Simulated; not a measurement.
SnH$_{3}$Cl$_{3}$O: geometry relaxation

System: SnH$_{3}$Cl$_{3}$O.
Method: RKS PBE0/def2-SVP.

The input holds or restrains some coordinates. It belongs to a series of runs on one base structure; here: pulled along the bonds that form and break, towards end B.

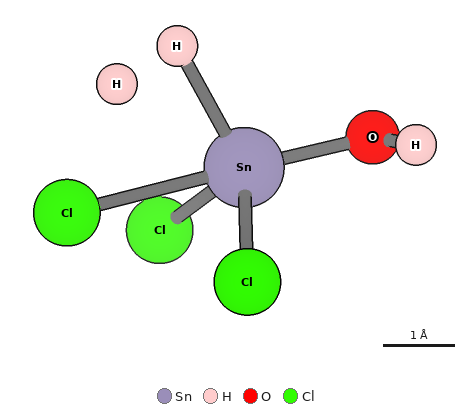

Fig. 1: The input geometry (ball-and-stick view, seen at a tilt). Sticks mark near contacts. Bond lengths as drawn: Cl–Sn 2.41 to 2.71 Å, H–O 1.01 Å, H–Sn 2.09 Å and O–Sn 1.96 Å.

### The input
```yaml
crystal:
  periodic: [false, false, false]
  atoms:
    - { symbol: Sn, position_ang: [0.0, 0.0, 0.0] }
    - { symbol: H, position_ang: [0.0, 0.0, 2.09] }
    - { symbol: O, position_ang: [1.8483, 0.0, -0.6527] }
    - { symbol: H, position_ang: [2.1646, -0.9521, -0.7693] }
    - { symbol: Cl, position_ang: [-1.1351, 1.9666, -0.8025] }
    - { symbol: Cl, position_ang: [-1.1351, -1.9666, -0.8025] }
    - { symbol: Cl, position_ang: [-2.5717, 0.0, 0.8545] }
    - { symbol: H, position_ang: [-1.0358, 0.0, 2.0916] }
basis:
  gaussian: { orbitals: def2-SVP }
hamiltonian:
  xc: pbe0
relax:
  f_tol: 0.15
  max_steps: 25
  restrain:
    - { distance: [0, 6], at: 2.41, k: 30.0 }
    - { distance: [7, 1], at: 0.66, k: 30.0 }
    - { distance: [0, 1], at: 2.94, k: 30.0 }
    - { distance: [7, 6], at: 2.57, k: 30.0 }
output:
  orbitals: {}
```

Hardware: 2 threads of Arm Neoverse V1, 24 GiB of memory available, shared host.

Launched with:
```bash
dft run input.yaml --threads 2 --pin off --max-ram 3072MiB --backend cpu --events-out ev --progress --plain --runs-dir out
```

### Log
```
The last accepted step is kept in [file] (removed where the run ends without a failure and the disk answers)
Engine: dft, aarch64-unknown-linux-gnu
Functional definition: PBE0
  parameter a = 0.25
  parameter kappa = 0.804
  parameter beta = 0.06672455060314922
  exchange = (1 - a)*pbe_x(kappa = kappa, mu = beta*pi^2/3) + a*exact_x
  correlation = pbe_c(beta = beta)
1187 factors; integrals over basis functions are off by at most 5.4e-4 eV
mean field evaluation 1: about -45460.9267 eV, gradient 5.3e1 eV
mean field evaluation 2: about -45430.0020 eV, gradient 1.3e2 eV
mean field evaluation 4: about -45466.6965 eV, gradient 1.1e1 eV
mean field evaluation 8: about -45467.0627 eV, gradient 2.4e-1 eV
mean field evaluation 16: about -45467.0629 eV, gradient 2.8e-5 eV
mean field -45467.06288615 eV, -1670.8837423839 hartree, gradient 2.8e-5 eV, S^2 0.000000; 0 other end points of the search recorded, 0 dependent functions left out
the calculation of the forces begins
reference -45467.06291365 eV, -1670.8837433945 hartree; 42, 42 occupied and 67, 67 virtual orbitals, 1187 factors
relax step   1: F+E_penalty+E_count = -45467.06288615 eV  Δ(F+E_penalty+E_count) = +0.000e0 eV  max|allowed force component| = 3.129e0 eV/Å  E_restraint = 19.66665367 eV  max|allowed force component, restraints' pulls added| = 2.577e1 eV/Å  Δτ_max = 0.0000 Å  (29 SCF iters, accepted)
  distance Sn 0 - Cl 6 = 2.7099 Å
  distance H 7 - H 1 = 1.0358 Å
  distance Sn 0 - H 1 = 2.0900 Å
  distance H 7 - Cl 6 = 1.9722 Å
these checks for a lower state are left out or cut short: starts, cluster_reference, orbital_swaps, neighbouring_geometries, increment
1187 factors; integrals over basis functions are off by at most 4.6e-4 eV
mean field -45467.55019282 eV, -1670.9016505735 hartree, gradient 2.7e-5 eV, S^2 0.000000; 0 other end points of the search recorded, 0 dependent functions left out
[... from here on the field's lines of each further geometry are left out, up to the last ...]
relax step   2: F+E_penalty+E_count = -45467.55019282 eV  Δ(F+E_penalty+E_count) = -4.873e-1 eV  max|allowed force component| = 2.137e0 eV/Å  E_restraint = 7.11733953 eV  max|allowed force component, restraints' pulls added| = 1.452e1 eV/Å  Δτ_max = 0.1949 Å  (37 SCF iters, accepted)
relax step   3: F+E_penalty+E_count = -45467.91626887 eV  Δ(F+E_penalty+E_count) = -3.661e-1 eV  max|allowed force component| = 3.242e0 eV/Å  E_restraint = 1.02064610 eV  max|allowed force component, restraints' pulls added| = 6.520e0 eV/Å  Δτ_max = 0.1946 Å  (40 SCF iters, accepted)
relax step   4: F+E_penalty+E_count = -45468.83280456 eV  Δ(F+E_penalty+E_count) = -9.165e-1 eV  max|allowed force component| = 3.270e0 eV/Å  E_restraint = 0.05076362 eV  max|allowed force component, restraints' pulls added| = 2.469e0 eV/Å  Δτ_max = 0.1949 Å  (31 SCF iters, accepted)
relax step   5: F+E_penalty+E_count = -45469.47010899 eV  Δ(F+E_penalty+E_count) = -6.373e-1 eV  max|allowed force component| = 2.426e0 eV/Å  E_restraint = 0.03722589 eV  max|allowed force component, restraints' pulls added| = 9.519e-1 eV/Å  Δτ_max = 0.1949 Å  (28 SCF iters, accepted)
relax step   6: F+E_penalty+E_count = -45469.76845204 eV  Δ(F+E_penalty+E_count) = -2.983e-1 eV  max|allowed force component| = 1.762e0 eV/Å  E_restraint = 0.06130156 eV  max|allowed force component, restraints' pulls added| = 5.281e-1 eV/Å  Δτ_max = 0.1999 Å  (29 SCF iters, accepted)
relax step   7: F+E_penalty+E_count = -45470.01887262 eV  Δ(F+E_penalty+E_count) = -2.504e-1 eV  max|allowed force component| = 7.599e-1 eV/Å  E_restraint = 0.11307712 eV  max|allowed force component, restraints' pulls added| = 1.817e0 eV/Å  Δτ_max = 0.1949 Å  (30 SCF iters, accepted)
relax step   8: F+E_penalty+E_count = -45470.18962843 eV  Δ(F+E_penalty+E_count) = -1.708e-1 eV  max|allowed force component| = 1.223e0 eV/Å  E_restraint = 0.08557735 eV  max|allowed force component, restraints' pulls added| = 9.419e-1 eV/Å  Δτ_max = 0.2000 Å  (28 SCF iters, accepted)
relax step   9: F+E_penalty+E_count = -45470.26415612 eV  Δ(F+E_penalty+E_count) = -7.453e-2 eV  max|allowed force component| = 1.560e0 eV/Å  E_restraint = 0.06868041 eV  max|allowed force component, restraints' pulls added| = 2.472e-1 eV/Å  Δτ_max = 0.2000 Å  (28 SCF iters, accepted)
the calculation of the forces begins
reference -45470.27306828 eV, -1671.0017144013 hartree; 42, 42 occupied and 67, 67 virtual orbitals, 1187 factors
relax step  10: F+E_penalty+E_count = -45470.27304106 eV  Δ(F+E_penalty+E_count) = -8.885e-3 eV  max|allowed force component| = 1.665e0 eV/Å  E_restraint = 0.06495727 eV  max|allowed force component, restraints' pulls added| = 1.371e-1 eV/Å  Δτ_max = 0.1220 Å  (28 SCF iters, accepted)
  distance Sn 0 - Cl 6 = 2.3819 Å
  distance H 7 - H 1 = 0.7185 Å
  distance Sn 0 - H 1 = 2.9475 Å
  distance H 7 - Cl 6 = 2.5779 Å
1187 factors; integrals over basis functions are off by at most 3.9e-4 eV
mean field evaluation 96: about -45470.2730 eV, gradient 6.6e-4 eV
```

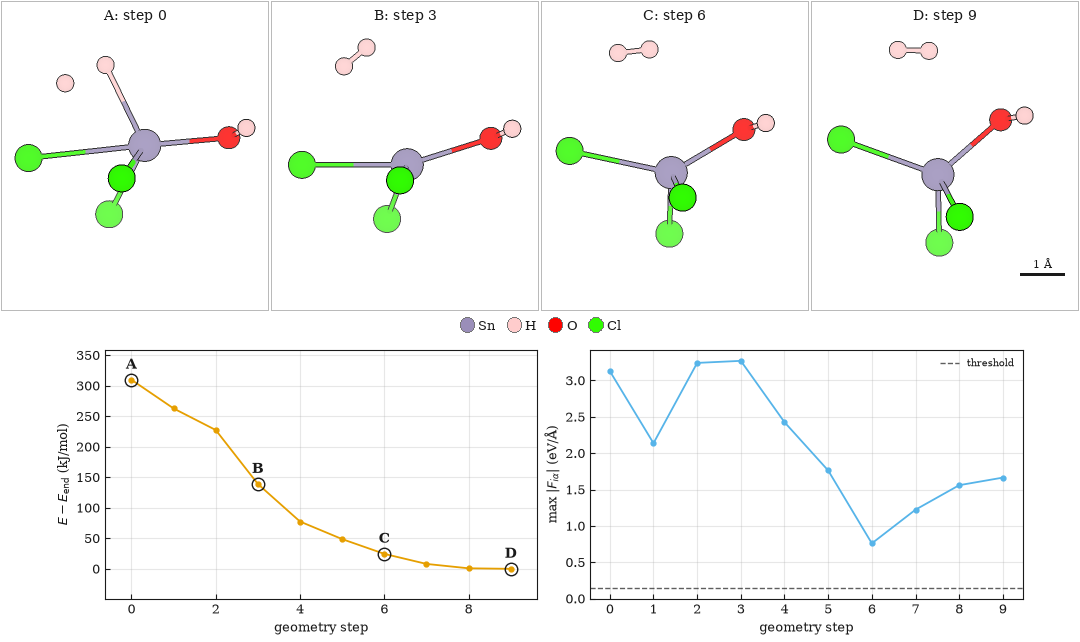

Fig. 2: Frames of the restrained relaxation (ball-and-stick view, seen on its broad side) above the curves, on which the letters mark them (the first geometry is step 0 here and step 1 in the log).

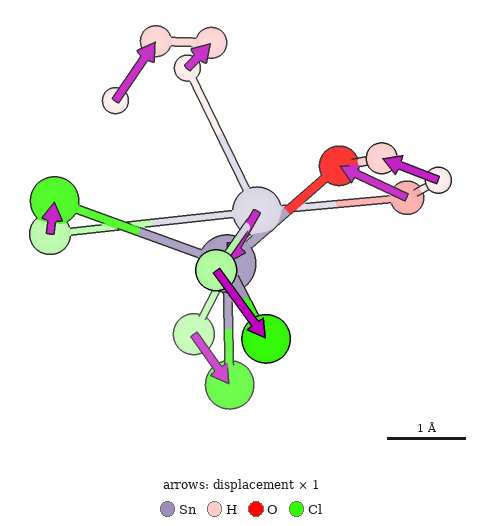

Fig. 3: Start (faint) and end (solid) with the displacements as pink arrows, at true length (ball-and-stick view, seen on its broad side). The two geometries are laid on each other by the best rigid fit. The atom that moves furthest after the best rigid fit is Cl6 (1.10 Å). By element the largest moves are Cl 1.10 Å, O 0.97 Å, H 0.97 Å, Sn 0.81 Å. Distances before and after: Sn1–H2 2.090 → 2.947 Å, Sn1–Cl7 2.710 → 2.382 Å, H2–H8 1.036 → 0.718 Å, Sn1–Cl5 2.408 → 2.318 Å. New bonds form: H2–H8 (1.04 → 0.72 Å). Among the angles that change: O3–Sn1–Cl7 178.9° → 119.1°, Cl5–Sn1–Cl7 70.0° → 106.9°, O3–Sn1–Cl6 109.5° → 105.8°. Over 9 geometry steps the energy falls by 309.7 kJ/mol. The largest force component goes from 3.1 to 1.7 eV/Å. (Atoms are counted from 1 in the order of the input.)

```
mean field -45470.27304106 eV, -1671.0017134010 hartree, gradient 1.9e-5 eV, S^2 0.000000; 1 other end points of the search recorded, 0 dependent functions left out
the calculation of the forces begins
reference -45470.27306828 eV, -1671.0017144013 hartree; 42, 42 occupied and 67, 67 virtual orbitals, 1187 factors
Total energy: -45470.27306828 eV, -1671.0017144013 hartree
Atom 0 at    -0.633061    -0.032102    -0.481768 Å, force    -0.716276    -0.015064     0.261378 eV/Å
Atom 1 at     0.367687     0.052248     2.289323 Å, force     1.664522    -0.039311    -0.515700 eV/Å
Atom 2 at     1.225715    -0.073622     0.137140 Å, force    -0.037803     0.114828     0.062048 eV/Å
Atom 3 at     1.637910    -0.907070    -0.120861 Å, force     0.072766    -0.137107    -0.023162 eV/Å
Atom 4 at    -0.917658     1.954567    -1.641053 Å, force    -0.003251    -0.003991     0.025766 eV/Å
Atom 5 at    -0.872405    -1.872140    -1.887619 Å, force    -0.010968    -0.015987    -0.010463 eV/Å
Atom 6 at    -2.389326    -0.153823     1.122606 Å, force     0.432722     0.009032    -0.669384 eV/Å
Atom 7 at    -0.283662     0.079843     2.591332 Å, force    -1.401712     0.087601     0.869517 eV/Å
Dipole moment:     0.237231    -0.232666    -0.017484 e Å
```

### Trajectory as extended XYZ (Å, eV, eV/Å), 10 frames, from step=1 to step=10
```
8
Properties=species:S:1:pos:R:3:forces:R:3 step=1 energy=-45467.06289
Sn    0.0000    0.0000    0.0000   -3.1290   0.1567  -0.5022
H     0.0000    0.0000    2.0900   -1.1642   0.0056  -0.3601
O     1.8483    0.0000   -0.6527    0.7382  -1.7140   0.0332
H     2.1646   -0.9521   -0.7693   -0.5474   1.7073   0.1991
Cl   -1.1351    1.9666   -0.8025    1.5871  -0.0611  -0.2289
Cl   -1.1351   -1.9666   -0.8025    1.4883  -0.0834  -0.2847
Cl   -2.5717    0.0000    0.8545    0.5038  -0.0082   2.1669
H    -1.0358    0.0000    2.0916    0.5232  -0.0028  -1.0233
8
Properties=species:S:1:pos:R:3:forces:R:3 step=2 energy=-45467.55019
Sn   -0.1026    0.0012   -0.1593   -2.1375   0.0251  -0.0632
H    -0.0602    0.0001    2.2754   -0.5472   0.0039   0.0458
O     1.8426   -0.0093   -0.6496   -0.5305  -0.9075   0.4409
H     2.1611   -0.9424   -0.7679   -0.4378   0.9933   0.1953
Cl   -1.1205    1.9743   -0.8107    1.2260   1.0570  -0.8687
Cl   -1.1217   -1.9758   -0.8113    1.1225  -1.1551  -0.9087
Cl   -2.5848   -0.0001    0.7689    0.3044  -0.0116   1.1391
H    -0.8788    0.0000    2.1636    1.0001  -0.0051   0.0195
8
Properties=species:S:1:pos:R:3:forces:R:3 step=3 energy=-45467.91627
Sn   -0.2375   -0.0011   -0.2994   -0.2803  -0.0961   0.4031
H    -0.0619   -0.0004    2.4364    3.2416   0.0049   0.7903
O     1.7983   -0.0188   -0.6279   -1.4986  -0.2704   0.4741
H     2.1482   -0.9272   -0.7603   -0.4948   0.4948   0.1909
Cl   -1.0935    2.0254   -0.8485    0.9172   1.7134  -1.1443
Cl   -1.0980   -2.0293   -0.8503    0.7749  -1.8260  -1.1895
Cl   -2.5771   -0.0003    0.6628    0.2139  -0.0142   1.0461
H    -0.7433   -0.0003    2.2963   -2.8740  -0.0063  -0.5707
8
Properties=species:S:1:pos:R:3:forces:R:3 step=4 energy=-45468.83280
Sn   -0.3567   -0.0148   -0.3436   -0.2806  -0.0264  -0.1408
H    -0.0120    0.0005    2.5484    3.2700   0.0130   0.9108
O     1.6711   -0.0165   -0.5896   -1.1360  -0.1391   0.3864
H     2.0800   -0.8960   -0.7372   -0.6297   0.3995   0.2101
Cl   -0.9881    2.1443   -0.9507    0.7770   0.2874  -0.5448
Cl   -1.0102   -2.1652   -0.9589    0.6272  -0.4945  -0.6196
Cl   -2.5700   -0.0029    0.6737    0.3798  -0.0264   0.5623
H    -0.6788   -0.0015    2.3670   -3.0076  -0.0135  -0.7645
8
Properties=species:S:1:pos:R:3:forces:R:3 step=5 energy=-45469.47011
Sn   -0.4569   -0.0313   -0.3695   -0.7100   0.0957  -0.1180
H     0.0736    0.0017    2.5343    2.4264   0.0256   0.4463
O     1.5238    0.0128   -0.4943   -0.2704  -0.2165   0.3213
H     1.9257   -0.8592   -0.6701   -0.3848   0.2539   0.1824
Cl   -0.8358    2.1676   -1.0700    0.2648  -0.1260  -0.2760
Cl   -0.8876   -2.2222   -1.0953    0.2778   0.0315  -0.3258
Cl   -2.5844   -0.0163    0.7625    0.5816  -0.0397   0.1033
H    -0.6233   -0.0053    2.4114   -2.1855  -0.0244  -0.3334
8
Properties=species:S:1:pos:R:3:forces:R:3 step=6 energy=-45469.76845
Sn   -0.4982   -0.0182   -0.4137   -0.7574   0.0384   0.0210
H     0.1472   -0.0009    2.4690    1.7624   0.0796  -0.0025
O     1.4776    0.0213   -0.3967   -0.1793  -0.2005   0.3567
H     1.8738   -0.8626   -0.5040   -0.3005   0.2269   0.1106
Cl   -0.8622    2.1235   -1.2551    0.1353  -0.1234  -0.2390
Cl   -0.8988   -2.1560   -1.2836    0.1573   0.0805  -0.2689
Cl   -2.5325   -0.0196    0.8684    0.6494  -0.0241  -0.1105
H    -0.5717   -0.0396    2.5247   -1.4673  -0.0775   0.1326
8
Properties=species:S:1:pos:R:3:forces:R:3 step=7 energy=-45470.01887
Sn   -0.5530   -0.0128   -0.4583   -0.4163  -0.0293   0.3272
H     0.2118    0.0076    2.3912    0.7599   0.0356  -0.0090
O     1.4176    0.0158   -0.2113   -0.3611  -0.3369   0.1535
H     1.8067   -0.8558   -0.4205   -0.3039   0.3391   0.1682
Cl   -0.8668    2.0846   -1.4056    0.0264  -0.1075  -0.2133
Cl   -0.8895   -2.1080   -1.4435    0.0730   0.1465  -0.2165
Cl   -2.4907   -0.0267    0.9584    0.6491  -0.0142  -0.3822
H    -0.5010   -0.0569    2.5986   -0.4270  -0.0334   0.1721
8
Properties=species:S:1:pos:R:3:forces:R:3 step=8 energy=-45470.18963
Sn   -0.5872   -0.0090   -0.4583   -0.5317  -0.0496   0.3437
H     0.2968    0.0104    2.3561    1.2232   0.0712  -0.1870
O     1.3416   -0.0064   -0.0276   -0.2172  -0.2496   0.0488
H     1.7391   -0.8546   -0.2976   -0.1993   0.2550   0.1443
Cl   -0.8984    2.0163   -1.5411    0.0174  -0.0414  -0.1382
Cl   -0.8902   -2.0145   -1.6111    0.0437   0.0838  -0.1409
Cl   -2.4649   -0.0447    1.0218    0.6003  -0.0032  -0.4681
H    -0.4017   -0.0497    2.5669   -0.9365  -0.0660   0.3975
8
Properties=species:S:1:pos:R:3:forces:R:3 step=9 energy=-45470.26416
Sn   -0.6259   -0.0173   -0.4717   -0.6310  -0.0492   0.3741
H     0.3650    0.0252    2.3038    1.5600   0.0508  -0.3744
O     1.2436   -0.0505    0.1411   -0.0599  -0.1387  -0.0945
H     1.6707   -0.8551   -0.1960   -0.0611   0.1229   0.0894
Cl   -0.9071    1.9657   -1.6368    0.0029  -0.0137  -0.0427
Cl   -0.8751   -1.9297   -1.7801    0.0140   0.0480  -0.0476
Cl   -2.4264   -0.0874    1.0902    0.5038   0.0069  -0.6157
H    -0.3097   -0.0030    2.5587   -1.3287  -0.0270   0.7115
8
Properties=species:S:1:pos:R:3:forces:R:3 step=10 energy=-45470.27304
Sn   -0.6331   -0.0321   -0.4818   -0.7163  -0.0151   0.2614
H     0.3677    0.0522    2.2893    1.6645  -0.0393  -0.5157
O     1.2257   -0.0736    0.1371   -0.0378   0.1148   0.0620
H     1.6379   -0.9071   -0.1209    0.0728  -0.1371  -0.0232
Cl   -0.9177    1.9546   -1.6411   -0.0033  -0.0040   0.0258
Cl   -0.8724   -1.8721   -1.8876   -0.0110  -0.0160  -0.0105
Cl   -2.3893   -0.1538    1.1226    0.4327   0.0090  -0.6694
H    -0.2837    0.0798    2.5913   -1.4017   0.0876   0.8695
```

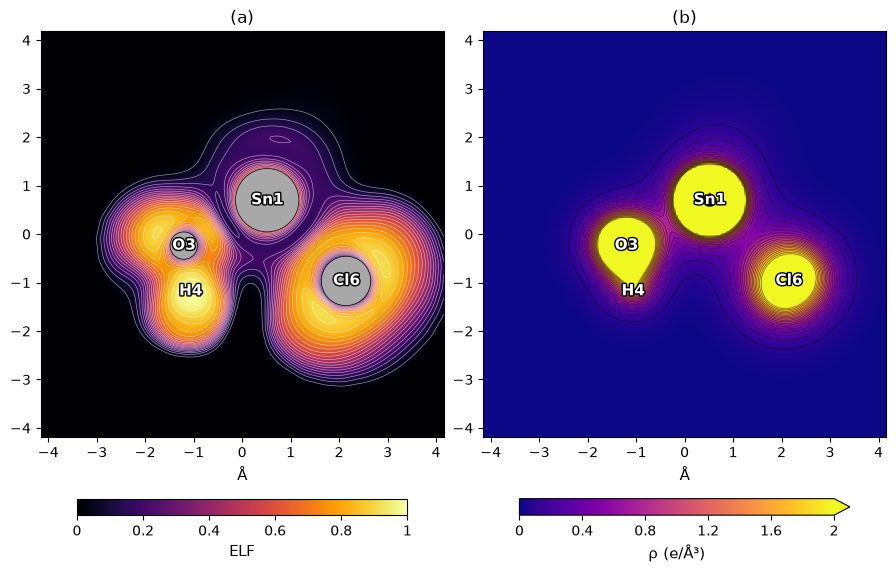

Fig. 4: (a) electron localisation function; (b) total electron density on the plane of atoms O3, Sn1 and Cl6. Grey discs, where drawn, cover atomic cores. Sn–O (1.96 Å): ρ is about 0.77 e/Å³ halfway; the ELF peaks at about 0.85 in the valence shell of O, 0.6 Å from its nucleus, and drops to about 0.15 between the two atoms. Sn–Cl (2.33 Å): ρ at the midpoint is about 0.56 e/Å³; the ELF peaks at about 0.80 in the valence shell of Cl, 0.8 Å from its nucleus, and drops to about 0.15 between the two atoms. O–H (0.96 Å): ρ at the midpoint is about 3.7 e/Å³, with its minimum of 2.3 e/Å³ about 0.8 Å from O; the ELF climbs to about 1 towards the hydrogen, as it does in any bond to H (a covalent bond by its length).

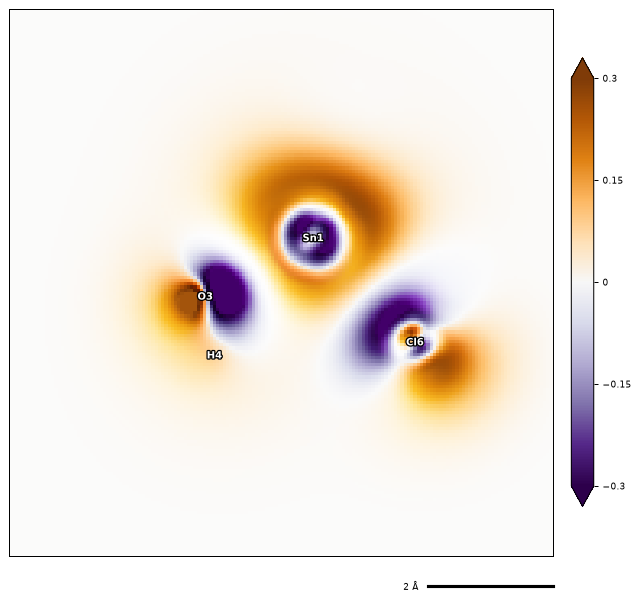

Fig. 5: The LUMO on the plane of atoms O3, Sn1 and Cl6 (values in Å⁻³ᐟ²; the overall sign is arbitrary). It lies mainly on Sn1 (35 %), Cl7 (20 %), Cl5 (15 %), Cl6 (15 %) and O3 (10 %). Its energy is −3.21 eV.

### Results in brief

```csv
quantity,value
outcome,converged under the restraints of the input
total energy,−45470.2731 eV
mean-field energy,−45470.2731 eV
"largest force (length of the vector) at the end, held atoms and coordinates included",1.743 eV/Å
wall time,44 s (CPU time 84 s)
peak memory,0.29 GiB
```
